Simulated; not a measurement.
# Cs on Ru(0001): change of the work function

Wanted: Δφ(θ) for Cs/Ru(0001), starting from the fcc site.

Main program and level: unnamed code; plane-wave DFT, PBE, built-in PAW.

### Step 1. Set-up

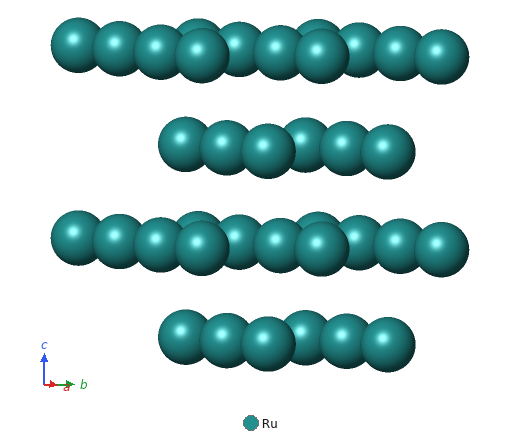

The cell as given, from the side, with the c axis up (ruthenium teal). 3×2×1 cells are drawn. Some periodic images of atoms are drawn too.

The cell holds 4 atoms: 4 Ru. Its edges and angles: a = 2.700 Å, b = 2.700 Å, c = 24.415 Å, α = 90.0°, β = 90.0°, γ = 60.0°. Vacuum lies along c.

### Step 2. The clean slab

The bare slab comes first, as the zero from which every change is counted. The two lowest layers are held at bulk places and the upper ones relax. The dipole correction removes the false field that a one-sided slab makes across the periodic vacuum, so each face gets a flat vacuum level of its own.

input.yaml

```yaml
crystal:
  lattice:
    - [2.7, 0.0, 0.0]
    - [1.35, 2.3382685902, 0.0]
    - [0.0, 0.0, 24.4152]
  atoms:
    - { symbol: Ru, position: [0.6666666667, 0.6666666667, 0.3686228251] }
    - { symbol: Ru, position: [0.0, 0.0, 0.4562076084] }
    - { symbol: Ru, position: [0.6666666667, 0.6666666667, 0.5437923916] }
    - { symbol: Ru, position: [0.0, 0.0, 0.6313771749] }
kpoints:
  mp_grid: { grid: [12, 12, 1] }
hamiltonian:
  xc: pbe
scf:
  occupations: { method: fermi_dirac, width: 0.1 }
  convergence: { dr2_threshold: 1.0e-08 }
efield:
  axis: 3
  dipole_correction: true
  ramp_position: 0.97
  ramp_width: 0.06
relax:
  f_tol: 0.02
  max_steps: 60
  constraints: [{ sites: [0, 1] }]
output:
  write_potential: true
  write_density: true
  volumetric_format: npy
```

Started as:

```bash
$ dft run input.yaml --threads 4 --pin off --max-ram 16384MiB --backend cpu --events-out ev --progress --plain --runs-dir out
```

Numbers of over 12 decimals in the logs are rounded to 6 here.

What it wrote:

```text
Engine: dft, aarch64-unknown-linux-gnu
Pseudopotentials: kind: paw
Pseudopotential: Ru, paw, valence charge 16, recommended cutoff 420 eV (normal), Ru.paw
Functional definition: PBE
  parameter kappa = 0.804
  parameter beta = 0.066725
  exchange = pbe_x(kappa = kappa, mu = beta*pi^2/3)
  correlation = pbe_c(beta = beta)
Crystal: 4 atoms, lattice volume = 154.141 Å³
Basis set: ecut = 420 eV, 3063 PW (Γ), exchange–correlation on 40×40×360 points (8 copies of the dense FFT grid, shifted against one another)
Bands: 39, of which v1, the nominal top of the filled ones, is band 32 counted from 1 (31 counted from 0)
Symmetry: 6 space group operations
k-points: 19 of 144 (time reversal used)
Non-local potential: Ru, projectors of the file, l = 0: 3, l = 1: 2, l = 2: 2, l = 3: 1
PAW form: soft (Blöchl's): semilocal exchange-correlation on the pseudo side does not see the compensation charge
PAW one-centre angular grid: Ru, 590 points (default); XC on 64 Gauss nodes
Initial density: superposition of atomic densities (neutral atoms: chi_scale 0, normalization atom), corrected by the library's trained network
Initial wavefunctions: pseudopotential atomic-orbital guess
Functional: x = pbe(κ = 0.804, μ = 0.219515), c = pbe(β = 0.066725)
SCF iter   1: F=—  HF=-23512.726011 eV  |F-HF|=—  |Δ(HF+E_count)|=         —  Δρ=8.02e-3  dr2=4.20e-1  ethr=1.77e-3  p=0.000 e·Å  D=2.55e-14 V/Å  ΔV_dip=-0.00 eV  dr2_dipole=4.18e-8  V_vac-E_F(+/−)=4.75/4.75 eV  ⟨swp⟩=7.4  Hψ=3258  notcnv=0
efield: sawtooth ramp at fractional position 0.9700 (set: `efield.ramp_position`, or a place that a band, a saddle search or an elastic batch's reference lends), width 0.0600; the density the first Hamiltonian is built on has a dipole p = 0.000 e·Å; the dipole correction subtracts the counter field D = 2.55e-14 V/Å, which shifts the + side's vacuum level by -0.00 eV against the − side's; the planar-averaged density in the ramp window peaks in size at 5.1e-6 e/Å³
preconditioner: auto → LDOS  [metal: Δε(μ)=0.040 eV  Ē_g=4.722 eV  σ=0.100 eV  W_gap=0.10  n_scr=18 (ndim 8)  ℏωp=16.9 eV  f_vac=0.584  D(μ)=4.50/eV (n_scr^D=16)  β→1.0]
SCF iter   2: F=—  HF=-23512.720745 eV  |F-HF|=—  |Δ(HF+E_count)|=   5.27e-3  Δρ=3.31e-3  dr2=3.80e-2  ethr=6.57e-4  p=-0.000 e·Å  D=-1.91e-5 V/Å  ΔV_dip=0.00 eV  dr2_dipole=4.73e-7  V_vac-E_F(+/−)=5.00/5.00 eV  ⟨swp⟩=1.5  Hψ=919  notcnv=0
SCF iter   3: F=—  HF=-23512.717886 eV  |F-HF|=—  |Δ(HF+E_count)|=   2.86e-3  Δρ=6.79e-4  dr2=8.55e-4  ethr=5.94e-5  p=-0.000 e·Å  D=-7.45e-6 V/Å  ΔV_dip=0.00 eV  dr2_dipole=3.12e-7  V_vac-E_F(+/−)=5.05/5.05 eV  ⟨swp⟩=2.0  Hψ=932  notcnv=0
SCF iter   4: F=—  HF=-23512.717814 eV  |F-HF|=—  |Δ(HF+E_count)|=   7.16e-5  Δρ=1.58e-4  dr2=1.09e-4  ethr=1.34e-6  p=-0.000 e·Å  D=-6.72e-6 V/Å  ΔV_dip=0.00 eV  dr2_dipole=3.71e-8  V_vac-E_F(+/−)=5.07/5.07 eV  ⟨swp⟩=2.1  Hψ=1171  notcnv=0
SCF iter   5: F=—  HF=-23512.717807 eV  |F-HF|=—  |Δ(HF+E_count)|=   7.22e-6  Δρ=5.25e-5  dr2=8.28e-6  ethr=1.71e-7  p=0.000 e·Å  D=1.09e-6 V/Å  ΔV_dip=-0.00 eV  dr2_dipole=6.52e-10  V_vac-E_F(+/−)=5.08/5.08 eV  ⟨swp⟩=2.2  Hψ=1114  notcnv=0
SCF iter   6: F=—  HF=-23512.717808 eV  |F-HF|=—  |Δ(HF+E_count)|=   7.84e-7  Δρ=2.85e-5  dr2=1.76e-6  ethr=1.29e-8  p=-0.000 e·Å  D=-2.98e-6 V/Å  ΔV_dip=0.00 eV  dr2_dipole=1.16e-11  V_vac-E_F(+/−)=5.09/5.09 eV  ⟨swp⟩=3.0  Hψ=1433  notcnv=0
SCF iter   7: F=—  HF=-23512.717807 eV  |F-HF|=—  |Δ(HF+E_count)|=   1.27e-7  Δρ=8.99e-6  dr2=2.28e-7  ethr=2.75e-9  p=0.000 e·Å  D=5.84e-8 V/Å  ΔV_dip=-0.00 eV  dr2_dipole=4.45e-11  V_vac-E_F(+/−)=5.09/5.09 eV  ⟨swp⟩=2.5  Hψ=1217  notcnv=0
SCF iter   8: F=—  HF=-23512.717808 eV  |F-HF|=—  |Δ(HF+E_count)|=   1.93e-7  Δρ=3.54e-6  dr2=2.81e-8  ethr=3.56e-10  p=-0.000 e·Å  D=-1.02e-7 V/Å  ΔV_dip=0.00 eV  dr2_dipole=1.70e-14  V_vac-E_F(+/−)=5.09/5.09 eV  ⟨swp⟩=2.8  Hψ=1346  notcnv=0
SCF iter   9: F=-23512.717808 eV  HF=-23512.717808 eV  |F-HF|=1.65e-9  |Δ(HF+E_count)|=   2.22e-8  Δρ=1.12e-6  dr2=1.93e-9  ethr=1.56e-11  p=-0.000 e·Å  D=-1.49e-7 V/Å  ΔV_dip=0.00 eV  dr2_dipole=2.06e-13  V_vac-E_F(+/−)=5.09/5.09 eV  ⟨swp⟩=10.6  Hψ=5507  notcnv=0
SCF 1 converged in 9 iterations: F = -23512.717808 eV  dr2 = 1.93e-9
  greatest PAW one-centre occupation: 0.998 electrons in one spin orbital (limit 2), on the Ru atom at site 3 (counted from 0), in its partial waves of l = 0
relax step   1: F+E_penalty+E_count = -23512.71780769 eV  Δ(F+E_penalty+E_count) = +0.000e0 eV  max|allowed force component| = 5.365e-1 eV/Å  Δτ_max = 0.0000 Å  (9 SCF iters, accepted)
Initial density: handed on by an earlier stage of this run
Initial wavefunctions: those handed on with the density
iter 1 solved again at ethr=2.79e-4 eV; its pass at ethr=3.10e-3 eV (dr2=1.79e-1 eV) is discarded
SCF iter   1: F=—  HF=-23512.732681 eV  |F-HF|=—  |Δ(HF+E_count)|=         —  Δρ=4.18e-3  dr2=1.61e-1  ethr=2.79e-4  p=-0.000 e·Å  D=-3.92e-8 V/Å  ΔV_dip=0.00 eV  dr2_dipole=5.05e-2  V_vac-E_F(+/−)=5.08/5.08 eV  ⟨swp⟩=1.4  Hψ=2246  notcnv=0
efield: sawtooth ramp at fractional position 0.9700 (set: `efield.ramp_position`, or a place that a band, a saddle search or an elastic batch's reference lends), width 0.0600; the density the first Hamiltonian is built on has a dipole p = -0.000 e·Å; the dipole correction subtracts the counter field D = -3.92e-8 V/Å, which shifts the + side's vacuum level by +0.00 eV against the − side's; the planar-averaged density in the ramp window peaks in size at 1.2e-6 e/Å³
preconditioner: auto → LDOS  [metal: Δε(μ)=0.011 eV  Ē_g=4.777 eV  σ=0.100 eV  W_gap=0.03  n_scr=18 (ndim 8)  ℏωp=16.9 eV  f_vac=0.589  D(μ)=4.80/eV (n_scr^D=18)  β→1.0]
SCF iter   2: F=—  HF=-23512.729634 eV  |F-HF|=—  |Δ(HF+E_count)|=   3.05e-3  Δρ=1.47e-3  dr2=8.73e-3  ethr=2.51e-4  p=0.001 e·Å  D=1.54e-3 V/Å  ΔV_dip=-0.04 eV  dr2_dipole=1.08e-3  V_vac-E_F(+/−)=5.04/5.07 eV  ⟨swp⟩=1.8  Hψ=865  notcnv=0
SCF iter   3: F=—  HF=-23512.729688 eV  |F-HF|=—  |Δ(HF+E_count)|=   5.40e-5  Δρ=1.46e-3  dr2=8.06e-3  ethr=1.36e-5  p=0.002 e·Å  D=1.78e-3 V/Å  ΔV_dip=-0.04 eV  dr2_dipole=1.74e-4  V_vac-E_F(+/−)=5.04/5.08 eV  ⟨swp⟩=2.9  Hψ=1565  notcnv=0
SCF iter   4: F=—  HF=-23512.727755 eV  |F-HF|=—  |Δ(HF+E_count)|=   1.93e-3  Δρ=1.69e-4  dr2=7.46e-5  ethr=1.26e-5  p=0.001 e·Å  D=1.75e-3 V/Å  ΔV_dip=-0.04 eV  dr2_dipole=2.30e-6  V_vac-E_F(+/−)=5.03/5.07 eV  ⟨swp⟩=2.4  Hψ=1137  notcnv=0
SCF iter   5: F=—  HF=-23512.727757 eV  |F-HF|=—  |Δ(HF+E_count)|=   2.03e-6  Δρ=6.38e-5  dr2=1.06e-5  ethr=1.17e-7  p=0.001 e·Å  D=1.73e-3 V/Å  ΔV_dip=-0.04 eV  dr2_dipole=2.00e-7  V_vac-E_F(+/−)=5.03/5.07 eV  ⟨swp⟩=3.2  Hψ=1576  notcnv=0
SCF iter   6: F=—  HF=-23512.727763 eV  |F-HF|=—  |Δ(HF+E_count)|=   5.90e-6  Δρ=2.64e-5  dr2=1.28e-6  ethr=1.66e-8  p=0.001 e·Å  D=1.75e-3 V/Å  ΔV_dip=-0.04 eV  dr2_dipole=6.23e-9  V_vac-E_F(+/−)=5.03/5.07 eV  ⟨swp⟩=2.3  Hψ=1096  notcnv=0
SCF iter   7: F=—  HF=-23512.727764 eV  |F-HF|=—  |Δ(HF+E_count)|=   6.93e-7  Δρ=6.73e-6  dr2=1.28e-7  ethr=2.01e-9  p=0.002 e·Å  D=1.77e-3 V/Å  ΔV_dip=-0.04 eV  dr2_dipole=1.80e-8  V_vac-E_F(+/−)=5.03/5.07 eV  ⟨swp⟩=3.2  Hψ=1481  notcnv=0
SCF iter   8: F=—  HF=-23512.727764 eV  |F-HF|=—  |Δ(HF+E_count)|=   1.54e-7  Δρ=2.57e-6  dr2=1.73e-8  ethr=2.01e-10  p=0.002 e·Å  D=1.76e-3 V/Å  ΔV_dip=-0.04 eV  dr2_dipole=5.74e-11  V_vac-E_F(+/−)=5.03/5.07 eV  ⟨swp⟩=2.6  Hψ=1265  notcnv=0
SCF iter   9: F=-23512.727764 eV  HF=-23512.727764 eV  |F-HF|=1.10e-8  |Δ(HF+E_count)|=   8.54e-8  Δρ=8.42e-7  dr2=1.45e-9  ethr=1.56e-11  p=0.002 e·Å  D=1.77e-3 V/Å  ΔV_dip=-0.04 eV  dr2_dipole=8.76e-11  V_vac-E_F(+/−)=5.03/5.07 eV  ⟨swp⟩=10.9  Hψ=5451  notcnv=0
SCF 2 converged in 9 iterations: F = -23512.727764 eV  dr2 = 1.45e-9
relax step   2: F+E_penalty+E_count = -23512.72776402 eV  Δ(F+E_penalty+E_count) = -9.956e-3 eV  max|allowed force component| = 2.640e-1 eV/Å  Δτ_max = 0.0631 Å  (9 SCF iters, accepted)
SCF iter   1: F=—  HF=-23512.732127 eV  |F-HF|=—  |Δ(HF+E_count)|=         —  Δρ=2.15e-3  dr2=4.13e-2  ethr=5.39e-4  p=0.002 e·Å  D=1.77e-3 V/Å  ΔV_dip=-0.04 eV  dr2_dipole=1.13e-2  V_vac-E_F(+/−)=5.03/5.08 eV  ⟨swp⟩=2.5  Hψ=1222  notcnv=0
efield: sawtooth ramp at fractional position 0.9700 (set: `efield.ramp_position`, or a place that a band, a saddle search or an elastic batch's reference lends), width 0.0600; the density the first Hamiltonian is built on has a dipole p = 0.002 e·Å; the dipole correction subtracts the counter field D = 1.77e-3 V/Å, which shifts the + side's vacuum level by -0.04 eV against the − side's; the planar-averaged density in the ramp window peaks in size at 1.5e-6 e/Å³
preconditioner: auto → LDOS  [metal: Δε(μ)=0.014 eV  Ē_g=4.748 eV  σ=0.100 eV  W_gap=0.03  n_scr=18 (ndim 8)  ℏωp=16.9 eV  f_vac=0.586  D(μ)=4.73/eV (n_scr^D=18)  β→1.0]
SCF iter   2: F=—  HF=-23512.731430 eV  |F-HF|=—  |Δ(HF+E_count)|=   6.97e-4  Δρ=7.28e-4  dr2=2.45e-3  ethr=6.45e-5  p=0.001 e·Å  D=1.56e-3 V/Å  ΔV_dip=-0.04 eV  dr2_dipole=5.81e-4  V_vac-E_F(+/−)=5.04/5.08 eV  ⟨swp⟩=1.3  Hψ=911  notcnv=0
SCF iter   3: F=—  HF=-23512.731343 eV  |F-HF|=—  |Δ(HF+E_count)|=   8.72e-5  Δρ=6.75e-4  dr2=1.60e-3  ethr=3.83e-6  p=0.001 e·Å  D=1.09e-3 V/Å  ΔV_dip=-0.03 eV  dr2_dipole=1.21e-4  V_vac-E_F(+/−)=5.05/5.07 eV  ⟨swp⟩=3.1  Hψ=1548  notcnv=0
SCF iter   4: F=—  HF=-23512.731020 eV  |F-HF|=—  |Δ(HF+E_count)|=   3.23e-4  Δρ=9.48e-5  dr2=2.67e-5  ethr=2.50e-6  p=0.001 e·Å  D=1.20e-3 V/Å  ΔV_dip=-0.03 eV  dr2_dipole=7.96e-8  V_vac-E_F(+/−)=5.05/5.07 eV  ⟨swp⟩=2.0  Hψ=1076  notcnv=0
SCF iter   5: F=—  HF=-23512.731020 eV  |F-HF|=—  |Δ(HF+E_count)|=   6.03e-7  Δρ=2.91e-5  dr2=1.95e-6  ethr=4.17e-8  p=0.001 e·Å  D=1.21e-3 V/Å  ΔV_dip=-0.03 eV  dr2_dipole=2.55e-7  V_vac-E_F(+/−)=5.04/5.07 eV  ⟨swp⟩=3.1  Hψ=1467  notcnv=0
SCF iter   6: F=—  HF=-23512.731025 eV  |F-HF|=—  |Δ(HF+E_count)|=   4.88e-6  Δρ=1.06e-5  dr2=2.20e-7  ethr=3.05e-9  p=0.001 e·Å  D=1.21e-3 V/Å  ΔV_dip=-0.03 eV  dr2_dipole=2.08e-9  V_vac-E_F(+/−)=5.05/5.07 eV  ⟨swp⟩=2.2  Hψ=1072  notcnv=0
SCF iter   7: F=—  HF=-23512.731026 eV  |F-HF|=—  |Δ(HF+E_count)|=   3.04e-7  Δρ=3.59e-6  dr2=4.54e-8  ethr=3.44e-10  p=0.001 e·Å  D=1.20e-3 V/Å  ΔV_dip=-0.03 eV  dr2_dipole=5.43e-9  V_vac-E_F(+/−)=5.05/5.07 eV  ⟨swp⟩=2.9  Hψ=1360  notcnv=0
SCF iter   8: F=-23512.731026 eV  HF=-23512.731026 eV  |F-HF|=2.10e-8  |Δ(HF+E_count)|=   4.07e-8  Δρ=1.12e-6  dr2=4.97e-9  ethr=1.56e-11  p=0.001 e·Å  D=1.20e-3 V/Å  ΔV_dip=-0.03 eV  dr2_dipole=1.47e-10  V_vac-E_F(+/−)=5.05/5.08 eV  ⟨swp⟩=10.9  Hψ=5658  notcnv=0
SCF 3 converged in 8 iterations: F = -23512.731026 eV  dr2 = 4.97e-9
relax step   3: F+E_penalty+E_count = -23512.73102571 eV  Δ(F+E_penalty+E_count) = -3.262e-3 eV  max|allowed force component| = 1.726e-2 eV/Å  Δτ_max = 0.0292 Å  (8 SCF iters, accepted)
NSCF: frozen V_eff on 19 k-points
the band table was solved once a step of the walk had ended and its energy, with any forces and stress, was formed, with the checks that follow a solve (3207 applications of the Hamiltonian). They found nothing against the state; the energy, forces and stress were not computed again (output.eigenvalues in the input reference)
WARN: The input density's exchange-correlation potential varies sharply where the density is thin. Do not read a vacuum level from v_tot or v_xc, or from such a field of the output density. On a cell that repeats whose density bears no net charge and no dipole along the vacuum's axis use v_es (v_loc + v_h of the components); under efield.dipole_correction with no amplitude use v_es + v_field, which holds any external [...]
SCF converged after 8 iterations
Free energy (F): -23512.731026 eV
Harris-Foulkes:  -23512.731026 eV  (|F-HF|=2.10e-8)
Internal energy: -23512.573717 eV  (E = F + TS)
E sigma→0 (E₀):  -23512.652371 eV
Entropy (-TS):   -0.157309 eV (-39.327 meV/atom)
Fermi energy:    5.070094 eV
Dipole field:    D = 0.001218 V/Å  (p = 0.001038 e·Å, saw-weighted, corrected)
Work function:   Φ+ = 5.0457 eV   Φ− = 5.0754 eV
Levels:          The Fermi level and band energies are counted from a zero that moves with the ramp; work functions are not
--- Per-component energies (eV) ---
  E_band       = -1382.396250
  E_kinetic    = 2053.424202
  E_local      = -108450.119539  (includes V_loc(G=0)·N_el)
  E_nonlocal   = 1374.134429
  E_hartree    = 52740.331170
  E_xc         = -759.224491
  E_vxc        = -952.769082  (∫ρ·V_xc dr)
  E_paw        = -13843.557206  (= ΣΔE_a)
  E_vpaw       = -887.740778  (= ΣTr[D̂ρ^β])
  E_aug_tail   = -0.000773  (compensation charges beyond the density's cutoff)
  E_efield     = 0.000001  (sawtooth field / dipole correction)
  E_vefield    = 0.000284  (∫n·V_field dr)
  E_ewald      = 43372.438490
  E_smearing   = -0.157309  (= −TS)
  E_closure    = -0.000000  (closes the sum)
  Σ components = -23512.731026   (vs F -23512.731026, Δ=0.00e0)
--- Forces (eV/Å), atoms counted from 1 ---
  atom   1  Ru     0.00000000    -0.00000000     0.47191100
  atom   2  Ru    -0.00000000     0.00000000    -0.45864794
  atom   3  Ru    -0.00000000    -0.00000000    -0.01725956
  atom   4  Ru    -0.00000000    -0.00000000     0.00398370
  max |Σ_I F_I| component: 1.28e-5 eV/Å
--- Band table (eV; the first three rows and the last of 19) ---
  k-point 0: bands = [... 28 lower, 3.1032, 3.1032, 3.3035, 4.2564, 4.2564, 5.1708, 5.2356, 5.2356, ... 3 higher]
  k-point 1: bands = [... 28 lower, 3.1352, 3.2707, 3.3655, 4.0857, 4.2001, 4.6895, 4.9614, 5.1771, ... 3 higher]
  k-point 2: bands = [... 28 lower, 3.2004, 3.4733, 3.6256, 3.7607, 4.0789, 4.3168, 4.8058, 5.0858, ... 3 higher]
  k-point 18: bands = [... 28 lower, 3.0217, 3.8651, 4.4540, 5.7029, 5.7380, 5.7613, 6.1990, 6.2368, ... 3 higher]
--- Relaxed structure (3 steps of the walk, 3 accepted, 0 SCFs on fresh bases) ---
  F+E_penalty+E_count = -23512.73102571 eV   max|allowed force component| = 1.726e-2 eV/Å
  atoms:
    - { symbol: Ru, position: [0.666667, 0.666667, 0.3686228251] }
    - { symbol: Ru, position: [0.0, 0.0, 0.456208] }
    - { symbol: Ru, position: [0.666667, 0.666667, 0.544587] }
    - { symbol: Ru, position: [-1.39364845673726e-18, 0, 0.629989] }
```

Wall time 9.1 s (4 threads of Arm Neoverse V1, shared host); peak memory 0.46 GiB.

Step by step:

| step | energy less that of the first step (eV) | largest force component (eV/Å) |
| --- | --- | --- |
| 1 | 0.0000 | 0.5365 |
| 2 | -0.0100 | 0.2640 |
| 3 | -0.0132 | 0.0173 |

The run keeps the 6 symmetry operations that it works with, so distortions that break them were not tested.

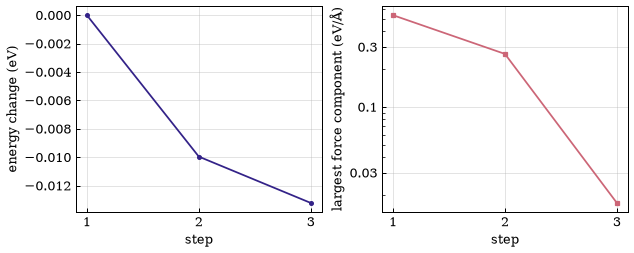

Energy and largest force along the relaxation.

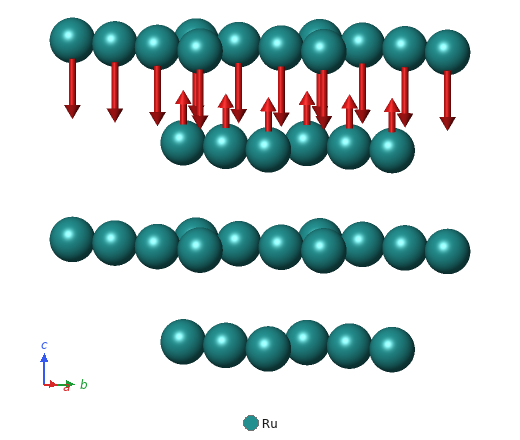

Displacements in the relaxation, exaggerated; the longest in the cell stands for 0.03 Å. 3×2×1 cells are drawn. Some periodic images of atoms are drawn too.

The atoms that moved most (Å):

| atom | dx | dy | dz | length |
| --- | --- | --- | --- | --- |
| Ru4 | 0.000 | 0.000 | -0.034 | 0.034 |
| Ru3 | 0.000 | 0.000 | 0.019 | 0.019 |

Final coordinates:

```xyz
4
Lattice="2.7000 0.0000 0.0000 1.3500 2.3383 0.0000 0.0000 0.0000 24.4152" Properties=species:S:1:pos:R:3
Ru    2.7000    1.5588    9.0000
Ru    0.0000    0.0000   11.1384
Ru    2.7000    1.5588   13.2962
Ru    0.0000    0.0000   15.3813
```

Numbers from this step:

```yaml
energy_at_zero_smearing: -23512.6524 eV
work_function_upper_face: 5.046 eV
work_function_lower_face: 5.075 eV
dipole_along_the_normal: 0.001038 e·Å
step_between_the_vacuum_levels: -0.02975 eV
```

Running mean over 2.138 Å of the planar mean; the ramp of the sawtooth is left out. Electron's electrostatic potential energy less the Fermi level against z:

| z (Å) | electron's electrostatic potential energy less the Fermi level (eV) |
| --- | --- |
| 3 | 5.08 |
| 4 | 5.07 |
| 5 | 5.07 |
| 6 | 4.98 |
| 7 | 3.94 |
| 8 | -6.27 |
| 9 | -14.2 |
| 10 | -14.6 |
| 11 | -14.8 |
| 12 | -14.6 |
| 13 | -14.9 |
| 14 | -15.4 |
| 15 | -14.8 |
| 16 | -11.4 |
| 17 | 1.85 |
| 18 | 4.81 |
| 19 | 5.03 |
| 20 | 5.04 |
| 21 | 5.05 |

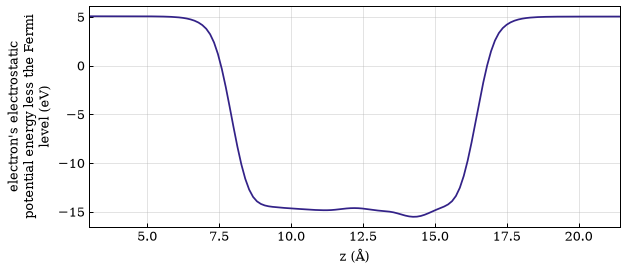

Electron's electrostatic potential energy less the Fermi level against z.

The relaxation took 3 steps and lowered the energy by 0.013 eV; the largest force on the free atoms ends at 0.017 eV/Å.

The work function of the upper face is 5.05 eV.

(Part 1 of 3 ends here.)

[Logs are printed without paths, hosts, clocks, repeated set-up lines and the standing remarks that a program may print on its own settings, such as how far it seeks lower states.]

[Hosts, paths, dates, database ids (printed as entryN), source tags and the programs' standing remarks are cut or masked in the printed files.]

[Maps of the electrostatic potential energy from the program leave out the sawtooth potential of an applied field or a dipole correction, so their vacuum need not be flat; planar profiles and work functions include it.]
